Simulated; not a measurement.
Run report: EuZn, geometry relaxation (part 1 of 3)

- system: EuZn (slab, 4 atoms in the cell)
- method: DFT PBE, scalar-relativistic, plane waves, PAW, spin-polarised

The input holds or restrains some coordinates. Forces given for the steps count only the free coordinates. It belongs to a series of runs on one base structure; here: clean slab, lower half held. Figures and captions count atoms from 1; the log counts them from 0 in places.

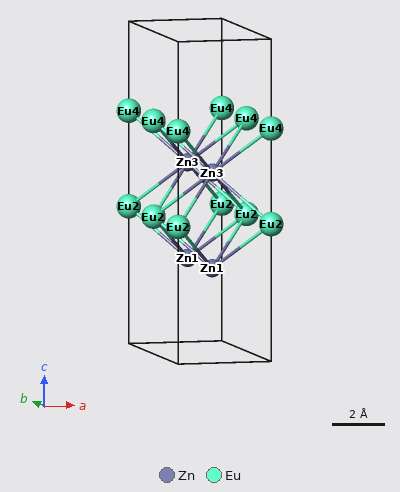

Figure 1. The starting structure (ball-and-stick view of the 1 × 2 repeat of the cell, with the vacuum cut short, seen slightly off an axis; atoms are numbered from 1 in the order of the input). An atom can appear more than once, as a periodic image. Near neighbours in the periodic cell (some may lie outside the picture): Zn has 4 Eu at 3.24 Å; Eu has 8 Zn at 3.24 Å; Zn has 8 Eu at 3.24 Å; Eu has 4 Zn at 3.24 Å.

**Results in brief**

```csv
quantity,value
outcome,converged under the restraints of the input
electrons treated,58
free energy,−24170.7119 eV
"work function, top face",2.76 eV
"work function, bottom face",3.68 eV
Fermi energy,1.408 eV
gap on the k-point mesh,none (metallic)
net moment of the cell,14.43 μB
integrated absolute moment,14.44 μB
final volume,316.85 Å³
work function (upper face),2.76 eV
"largest force (length of the vector) at the end, held atoms and coordinates included",0.130 eV/Å
hardware,"4 threads of Arm Neoverse V1, 24 GiB of memory available, shared host"
wall time,53 s (CPU time 3.4 min)
peak memory,0.85 GiB
```

**Notes**

The electronic state found may not be the lowest one. The program warns: the exchange-correlation potential is rough where the density is thin.

**The input**
```yaml
crystal:
  lattice:
    - [3.7430777905, 0.0, 0.0]
    - [0.0, 3.7430777905, 0.0]
    - [0.0, 0.0, 22.6146166857]
  atoms:
    - { symbol: Zn, position: [0.5, 0.5, 0.375863103] }
    - { symbol: Eu, position: [0.0, 0.0, 0.4586210343], spin: 7.46 }
    - { symbol: Zn, position: [0.5, 0.5, 0.5413789657] }
    - { symbol: Eu, position: [0.0, 0.0, 0.624136897], spin: 7.46 }
basis:
  ecutwfc: 420
kpoints:
  mp_grid: { grid: [8, 8, 1] }
hamiltonian:
  xc: pbe
scf:
  occupations: { method: gaussian, width: 0.1 }
  lower_state_search: "off"
output:
  forces: true
  eigenvalues: true
  populations: true
  write_density: true
  write_potential: true
  elf: true
  volumetric_format: npy
magnetization:
  spin_polarized: true
relax:
  adjacent_minimum: "off"
  f_tol: 0.03
  max_steps: 70
  constraints: [{ sites: [0, 1] }]
efield:
  axis: 3
  dipole_correction: true
  ramp_width: 0.04
```

Launched with:
```bash
dft run input.yaml --threads 4 --pin off --max-ram 10240MiB --backend cpu --events-out ev --progress --plain --runs-dir out
```

**Output**
```
Eu: projections on atomic orbitals take those of the free atom [Kr 4d10] 4f7 5s2 5p6 5d0 6s2, of charge +0.00 (hamiltonian.pseudopotentials.projection_atoms); the dataset's partial waves leave at most 1.0e-3 of an orbital's norm unspanned inside its sphere
Engine: dft, aarch64-unknown-linux-gnu
Pseudopotentials: kind: paw
Pseudopotential: Zn, paw, valence charge 12, recommended cutoff 420 eV (normal), Zn.paw
Pseudopotential: Eu, paw, valence charge 17, recommended cutoff 420 eV (normal), Eu.paw
Functional definition: PBE
  parameter kappa = 0.804
  parameter beta = 0.06672455060314922
  exchange = pbe_x(kappa = kappa, mu = beta*pi^2/3)
  correlation = pbe_c(beta = beta)
Crystal: 4 atoms, lattice volume = 316.845 Å³
Basis set: ecut = 420 eV, 6163 PW (Γ), exchange–correlation on 54×54×320 points (8 copies of the dense FFT grid, shifted against one another)
Bands: 44, of which v1, the nominal top of the filled ones, is band 29 counted from 1 (28 counted from 0)
Symmetry: 8 space group operations
k-points: 15 of 64
Non-local potential: Zn, projectors of the file, l = 0: 2, l = 1: 2, l = 2: 3, l = 3: 1
Non-local potential: Eu, projectors of the file, l = 0: 3, l = 1: 2, l = 2: 2, l = 3: 3
PAW form: soft (Blöchl's): semilocal exchange-correlation on the pseudo side does not see the compensation charge
PAW one-centre angular grid: Zn, 590 points (default); XC on 64 Gauss nodes
PAW one-centre angular grid: Eu, 590 points (default); XC on 64 Gauss nodes
Initial density: superposition of atomic densities (neutral atoms: chi_scale 0, normalization atom)
Starting moments: Σ|m| = 14.92 μB on 2 of 4 sites
Initial wavefunctions: pseudopotential atomic-orbital guess
Functional: x = pbe(κ = 0.804, μ = 0.2195149727645171), c = pbe(β = 0.06672455060314922)
SCF iter   1: F=—  HF=-24168.656834 eV  |F-HF|=—  |Δ(HF+E_count)|=         —  Δρ=1.57e-1 (↑1.57e-1 ↓1.15e-1)  dr2=1.54e1  dr2_m=5.32e1  M=15.863 μB ∫|m|=15.885 μB  β_m=1.00  ethr=3.10e-3  p=-0.000 e·Å  D=-2.26e-8 V/Å  ΔV_dip=0.00 eV  dr2_dipole=1.41e-1  V_vac-E_F(+/−)=5.74/5.74 eV  ⟨swp⟩=7.8  Hψ=6160  notcnv=0
efield: sawtooth ramp at fractional position 0.9800 (placed from the atoms, in the widest stretch of the axis that holds none; the zero of the levels goes with the place), width 0.0400; the density the first Hamiltonian is built on has a dipole p = -0.000 e·Å; the dipole correction subtracts the counter field D = -2.26e-8 V/Å, which shifts the + side's vacuum level by +0.00 eV against the − side's; the planar-averaged density in the ramp window peaks in size at 4.0e-7 e/Å³
preconditioner: auto → LDOS  [metal: Δε(μ)=0.004 eV  Ē_g=9.003 eV  σ=0.100 eV  W_gap=0.02  n_scr=50 (ndim 8)  ℏωp=15.3 eV  f_vac=0.574  D(μ)=3.14/eV (n_scr^D=8)]
spin=Collinear: LDOS preconditioning applied to the charge; magnetization (m = ρ↑ − ρ↓) channel mixes plain (no charge-response kernel on spin).
SCF iter   2: F=—  HF=-24155.323321 eV  |F-HF|=—  |Δ(HF+E_count)|=    1.33e1  Δρ=1.90e-2 (↑1.90e-2 ↓1.44e-2)  dr2=3.55e0  dr2_m=6.85e-1  M=15.404 μB ∫|m|=15.410 μB  β_m=1.00  ethr=3.10e-3  p=0.057 e·Å  D=3.28e-2 V/Å  ΔV_dip=-0.74 eV  dr2_dipole=6.71e-2  V_vac-E_F(+/−)=3.96/4.70 eV  ⟨swp⟩=4.0  Hψ=3771  notcnv=0  defer=61  κ⁻¹=1.0e0(r=1)
SCF iter   3: F=—  HF=-24160.200900 eV  |F-HF|=—  |Δ(HF+E_count)|=    4.88e0  Δρ=4.65e-3 (↑4.65e-3 ↓3.53e-3)  dr2=9.46e-1  dr2_m=1.42e-2  M=15.081 μB ∫|m|=15.084 μB  β_m=0.30  ethr=3.10e-3  p=0.099 e·Å  D=5.68e-2 V/Å  ΔV_dip=-1.28 eV  dr2_dipole=1.93e-1  V_vac-E_F(+/−)=2.83/4.12 eV  ⟨swp⟩=4.0  Hψ=2513  notcnv=0  defer=67  κ⁻¹=1.1e-1(r=2)
SCF iter   4: F=—  HF=-24165.486065 eV  |F-HF|=—  |Δ(HF+E_count)|=    5.29e0  Δρ=4.01e-3 (↑3.55e-3 ↓4.01e-3)  dr2=5.39e-1  dr2_m=2.81e-2  M=14.886 μB ∫|m|=14.890 μB  β_m=0.30  ethr=1.63e-3  p=0.111 e·Å  D=6.31e-2 V/Å  ΔV_dip=-1.43 eV  dr2_dipole=2.32e-1  V_vac-E_F(+/−)=2.44/3.87 eV  ⟨swp⟩=4.0  Hψ=2850  notcnv=0  defer=61  κ⁻¹=3.5e-3(r=3)
SCF iter   5: F=—  HF=-24168.363768 eV  |F-HF|=—  |Δ(HF+E_count)|=    2.88e0  Δρ=3.84e-2 (↑3.84e-2 ↓3.85e-3)  dr2=4.13e0  dr2_m=1.20e0  M=13.956 μB ∫|m|=13.962 μB  β_m=0.30  ethr=9.29e-4  p=0.080 e·Å  D=4.58e-2 V/Å  ΔV_dip=-1.04 eV  dr2_dipole=9.24e-2  V_vac-E_F(+/−)=2.54/3.57 eV  ⟨swp⟩=4.6  Hψ=3700  notcnv=0  defer=71  κ⁻¹=1.2e-3(r=4)
SCF iter   6: F=—  HF=-24169.412965 eV  |F-HF|=—  |Δ(HF+E_count)|=    1.05e0  Δρ=6.52e-3 (↑6.52e-3 ↓2.52e-3)  dr2=1.89e-1  dr2_m=4.99e-2  M=14.740 μB ∫|m|=14.744 μB  β_m=1.00  ethr=9.29e-4  p=0.075 e·Å  D=4.25e-2 V/Å  ΔV_dip=-0.96 eV  dr2_dipole=5.74e-3  V_vac-E_F(+/−)=2.88/3.84 eV  ⟨swp⟩=4.3  Hψ=3410  notcnv=0  defer=66  κ⁻¹=3.0e-4(r=5)
SCF iter   7: F=—  HF=-24170.007341 eV  |F-HF|=—  |Δ(HF+E_count)|=   5.94e-1  Δρ=3.00e-3 (↑3.00e-3 ↓1.05e-3)  dr2=8.56e-2  dr2_m=8.29e-3  M=14.526 μB ∫|m|=14.531 μB  β_m=0.30  ethr=3.25e-4  p=0.079 e·Å  D=4.50e-2 V/Å  ΔV_dip=-1.02 eV  dr2_dipole=1.69e-2  V_vac-E_F(+/−)=2.67/3.69 eV  ⟨swp⟩=3.4  Hψ=2891  notcnv=0  defer=67  κ⁻¹=2.8e-4(r=6)
SCF iter   8: F=—  HF=-24170.373869 eV  |F-HF|=—  |Δ(HF+E_count)|=   3.67e-1  Δρ=2.23e-3 (↑2.23e-3 ↓1.11e-3)  dr2=3.95e-2  dr2_m=2.18e-3  M=14.561 μB ∫|m|=14.566 μB  β_m=0.30  ethr=1.48e-4  p=0.073 e·Å  D=4.18e-2 V/Å  ΔV_dip=-0.95 eV  dr2_dipole=4.31e-3  V_vac-E_F(+/−)=2.78/3.73 eV  ⟨swp⟩=2.4  Hψ=2177  notcnv=0  defer=70  κ⁻¹=1.6e-4(r=7)
SCF iter   9: F=—  HF=-24170.543058 eV  |F-HF|=—  |Δ(HF+E_count)|=   1.69e-1  Δρ=1.20e-3 (↑1.20e-3 ↓9.24e-4)  dr2=1.11e-2  dr2_m=2.24e-3  M=14.528 μB ∫|m|=14.532 μB  β_m=0.30  ethr=6.82e-5  p=0.067 e·Å  D=3.82e-2 V/Å  ΔV_dip=-0.86 eV  dr2_dipole=3.46e-4  V_vac-E_F(+/−)=2.87/3.73 eV  ⟨swp⟩=3.1  Hψ=2653  notcnv=0  defer=68  κ⁻¹=2.1e-5(r=8)
SCF iter  10: F=—  HF=-24170.619886 eV  |F-HF|=—  |Δ(HF+E_count)|=   7.68e-2  Δρ=1.47e-3 (↑1.47e-3 ↓6.68e-4)  dr2=5.68e-3  dr2_m=3.09e-3  M=14.513 μB ∫|m|=14.516 μB  β_m=1.20  ethr=1.91e-5  p=0.064 e·Å  D=3.65e-2 V/Å  ΔV_dip=-0.82 eV  dr2_dipole=1.10e-3  V_vac-E_F(+/−)=2.90/3.73 eV  ⟨swp⟩=3.0  Hψ=2599  notcnv=0  defer=75
Mixer restart at iter 10: flushing history
spin-set hold released at iteration 10 (site moments contracting): the magnetisation degrees of freedom join the quasi-Newton model from the next iteration; the mixer history was flushed
SCF iter  11: F=—  HF=-24170.667666 eV  |F-HF|=—  |Δ(HF+E_count)|=   4.78e-2  Δρ=1.05e-3 (↑1.05e-3 ↓3.54e-4)  dr2=3.79e-3  dr2_m=1.36e-3  M=14.516 μB ∫|m|=14.520 μB  β_m=0.56  ethr=9.78e-6  p=0.065 e·Å  D=3.72e-2 V/Å  ΔV_dip=-0.84 eV  dr2_dipole=3.49e-4  V_vac-E_F(+/−)=2.89/3.73 eV  ⟨swp⟩=2.2  Hψ=2422  notcnv=0  defer=71
density mixer auto → msr1: a metal under ldos (density of states about μ 2.63 of a free-electron gas's, 50 screened modes)
SCF iter  12: F=—  HF=-24170.692560 eV  |F-HF|=—  |Δ(HF+E_count)|=   2.49e-2  Δρ=8.07e-4 (↑8.07e-4 ↓1.64e-4)  dr2=2.19e-3  dr2_m=4.03e-4  M=14.483 μB ∫|m|=14.487 μB  β_m=0.61  ethr=6.53e-6  p=0.068 e·Å  D=3.87e-2 V/Å  ΔV_dip=-0.88 eV  dr2_dipole=6.27e-5  V_vac-E_F(+/−)=2.85/3.72 eV  ⟨swp⟩=2.4  Hψ=2526  notcnv=0  defer=71
SCF iter  13: F=—  HF=-24170.696643 eV  |F-HF|=—  |Δ(HF+E_count)|=   4.08e-3  Δρ=7.15e-4 (↑7.15e-4 ↓2.05e-4)  dr2=9.39e-4  dr2_m=5.85e-4  M=14.493 μB ∫|m|=14.497 μB  β_m=0.56  ethr=3.77e-6  p=0.069 e·Å  D=3.95e-2 V/Å  ΔV_dip=-0.89 eV  dr2_dipole=4.15e-6  V_vac-E_F(+/−)=2.83/3.72 eV  ⟨swp⟩=2.2  Hψ=2476  notcnv=0  defer=71
SCF iter  14: F=—  HF=-24170.696538 eV  |F-HF|=—  |Δ(HF+E_count)|=   1.05e-4  Δρ=2.20e-4 (↑2.20e-4 ↓1.06e-4)  dr2=1.15e-4  dr2_m=6.42e-5  M=14.489 μB ∫|m|=14.493 μB  β_m=0.57  ethr=1.62e-6  p=0.070 e·Å  D=3.98e-2 V/Å  ΔV_dip=-0.90 eV  dr2_dipole=2.83e-6  V_vac-E_F(+/−)=2.82/3.72 eV  ⟨swp⟩=2.2  Hψ=1977  notcnv=0  defer=71
SCF iter  15: F=—  HF=-24170.696541 eV  |F-HF|=—  |Δ(HF+E_count)|=   3.07e-6  Δρ=1.11e-4 (↑1.11e-4 ↓2.44e-5)  dr2=3.68e-5  dr2_m=1.16e-5  M=14.487 μB ∫|m|=14.491 μB  β_m=0.62  ethr=1.98e-7  p=0.070 e·Å  D=4.00e-2 V/Å  ΔV_dip=-0.91 eV  dr2_dipole=4.67e-8  V_vac-E_F(+/−)=2.81/3.72 eV  ⟨swp⟩=2.1  Hψ=1587  notcnv=0  defer=71
SCF iter  16: F=-24170.696522 eV  HF=-24170.696543 eV  |F-HF|=2.08e-5  |Δ(HF+E_count)|=   2.15e-6  Δρ=8.02e-5 (↑8.02e-5 ↓1.12e-5)  dr2=2.19e-5  dr2_m=5.03e-6  M=14.487 μB ∫|m|=14.491 μB  ethr=3.88e-8  p=0.070 e·Å  D=4.01e-2 V/Å  ΔV_dip=-0.91 eV  dr2_dipole=2.21e-8  V_vac-E_F(+/−)=2.81/3.71 eV  ⟨swp⟩=22.8  Hψ=14721  notcnv=0
SCF 1 converged in 16 iterations: F = -24170.696522 eV  dr2 = 2.19e-5
  greatest PAW one-centre occupation: 1.001 electrons in one spin orbital (limit 2), on the Eu atom at site 3 (counted from 0), in its partial waves of l = 0
relax step   1: F+E_penalty+E_count = -24170.69652243 eV  Δ(F+E_penalty+E_count) = +0.000e0 eV  max|allowed force component| = 2.450e-1 eV/Å  Δτ_max = 0.0000 Å  (16 SCF iters, dr2 threshold 2.25e-5 eV, accepted)
Initial density: handed on by an earlier stage of this run
Starting moments: Σ|m| = 14.92 μB on 2 of 4 sites; this step starts from the density that it was given
Initial wavefunctions: those handed on with the density
iter 1 solved again at ethr=5.53e-5 eV; its pass at ethr=3.10e-3 eV (dr2=3.21e-2 eV) is discarded
SCF iter   1: F=—  HF=-24170.623445 eV  |F-HF|=—  |Δ(HF+E_count)|=         —  Δρ=8.63e-3 (↑8.63e-3 ↓6.60e-3)  dr2=3.46e-2  dr2_m=1.67e-1  M=14.457 μB ∫|m|=14.462 μB  β_m=1.20  ethr=5.53e-5  p=0.070 e·Å  D=4.01e-2 V/Å  ΔV_dip=-0.91 eV  dr2_dipole=2.25e-4  V_vac-E_F(+/−)=2.82/3.72 eV  ⟨swp⟩=1.2  Hψ=4224  notcnv=0  defer=84
efield: sawtooth ramp at fractional position 0.9800 (handed on by an earlier solve), width 0.0400; the density the first Hamiltonian is built on has a dipole p = 0.070 e·Å; the dipole correction subtracts the counter field D = 4.01e-2 V/Å, which shifts the + side's vacuum level by -0.91 eV against the − side's; the planar-averaged density in the ramp window peaks in size at 3.3e-6 e/Å³
preconditioner: auto → LDOS  [metal: Δε(μ)=0.073 eV  Ē_g=10.250 eV  σ=0.100 eV  W_gap=0.39  n_scr=50 (ndim 8)  ℏωp=15.3 eV  f_vac=0.586  D(μ)=3.45/eV (n_scr^D=10)]
spin=Collinear: LDOS preconditioning applied to the charge; magnetization (m = ρ↑ − ρ↓) channel mixes plain (no charge-response kernel on spin).
SCF iter   2: F=—  HF=-24170.708120 eV  |F-HF|=—  |Δ(HF+E_count)|=   8.47e-2  Δρ=1.46e-3 (↑6.44e-4 ↓1.46e-3)  dr2=1.19e-2  dr2_m=2.77e-3  M=14.442 μB ∫|m|=14.447 μB  β_m=0.29  ethr=5.53e-5  p=0.072 e·Å  D=4.09e-2 V/Å  ΔV_dip=-0.93 eV  dr2_dipole=2.45e-3  V_vac-E_F(+/−)=2.79/3.72 eV  ⟨swp⟩=2.1  Hψ=2304  notcnv=0  defer=84
density mixer auto → msr1: a metal under ldos (density of states about μ 2.73 of a free-electron gas's, 50 screened modes)
SCF iter   3: F=—  HF=-24170.709257 eV  |F-HF|=—  |Δ(HF+E_count)|=   1.14e-3  Δρ=5.49e-4 (↑4.06e-4 ↓5.49e-4)  dr2=6.41e-3  dr2_m=2.25e-4  M=14.445 μB ∫|m|=14.450 μB  β_m=0.45  ethr=2.05e-5  p=0.072 e·Å  D=4.09e-2 V/Å  ΔV_dip=-0.93 eV  dr2_dipole=1.50e-3  V_vac-E_F(+/−)=2.79/3.71 eV  ⟨swp⟩=1.5  Hψ=1245  notcnv=0  defer=84
SCF iter   4: F=—  HF=-24170.709219 eV  |F-HF|=—  |Δ(HF+E_count)|=   3.76e-5  Δρ=2.24e-4 (↑2.24e-4 ↓1.77e-4)  dr2=3.20e-4  dr2_m=9.69e-5  M=14.450 μB ∫|m|=14.455 μB  β_m=0.50  ethr=1.11e-5  p=0.071 e·Å  D=4.07e-2 V/Å  ΔV_dip=-0.92 eV  dr2_dipole=3.96e-5  V_vac-E_F(+/−)=2.78/3.70 eV  ⟨swp⟩=1.0  Hψ=1230  notcnv=0  defer=84
SCF iter   5: F=—  HF=-24170.709139 eV  |F-HF|=—  |Δ(HF+E_count)|=   8.02e-5  Δρ=9.28e-5 (↑9.28e-5 ↓6.48e-5)  dr2=2.59e-5  dr2_m=1.46e-5  M=14.451 μB ∫|m|=14.456 μB  β_m=0.73  ethr=5.52e-7  p=0.071 e·Å  D=4.06e-2 V/Å  ΔV_dip=-0.92 eV  dr2_dipole=4.11e-7  V_vac-E_F(+/−)=2.78/3.70 eV  ⟨swp⟩=2.1  Hψ=2049  notcnv=0  defer=89
SCF iter   6: F=—  HF=-24170.709162 eV  |F-HF|=—  |Δ(HF+E_count)|=   2.29e-5  Δρ=6.25e-5 (↑6.25e-5 ↓1.66e-5)  dr2=1.20e-5  dr2_m=3.21e-6  M=14.453 μB ∫|m|=14.458 μB  β_m=0.63  ethr=4.47e-8  p=0.071 e·Å  D=4.05e-2 V/Å  ΔV_dip=-0.92 eV  dr2_dipole=2.23e-7  V_vac-E_F(+/−)=2.78/3.70 eV  ⟨swp⟩=2.0  Hψ=2046  notcnv=0  defer=89
iter 7 did not close the SCF: its close was put off until two iterations running show no level that it waits for move by more than its bar (scf_convergence_deferred on its scf_iter line)
SCF iter   7: F=-24170.709161 eV  HF=-24170.709162 eV  |F-HF|=5.41e-7  |Δ(HF+E_count)|=   1.96e-7  Δρ=2.31e-5 (↑2.31e-5 ↓1.25e-5)  dr2=1.68e-6  dr2_m=7.27e-7  M=14.452 μB ∫|m|=14.457 μB  β_m=0.67  ethr=6.47e-9  p=0.071 e·Å  D=4.05e-2 V/Å  ΔV_dip=-0.92 eV  dr2_dipole=2.81e-7  V_vac-E_F(+/−)=2.78/3.69 eV  ⟨swp⟩=19.3  Hψ=13246  notcnv=0
SCF iter   8: F=-24170.709163 eV  HF=-24170.709163 eV  |F-HF|=1.56e-7  |Δ(HF+E_count)|=   1.16e-6  Δρ=1.41e-5 (↑1.41e-5 ↓4.63e-6)  dr2=4.79e-7  dr2_m=2.12e-7  M=14.453 μB ∫|m|=14.458 μB  ethr=2.89e-9  p=0.071 e·Å  D=4.05e-2 V/Å  ΔV_dip=-0.92 eV  dr2_dipole=2.74e-8  V_vac-E_F(+/−)=2.78/3.69 eV  ⟨swp⟩=11.1  Hψ=10325  notcnv=0
SCF 2 converged in 8 iterations: F = -24170.709163 eV  dr2 = 4.79e-7
relax step   2: F+E_penalty+E_count = -24170.70916290 eV  Δ(F+E_penalty+E_count) = -1.264e-2 eV  max|allowed force component| = 1.078e-1 eV/Å  Δτ_max = 0.0524 Å  (8 SCF iters, dr2 threshold 3.75e-6 eV, accepted)
```
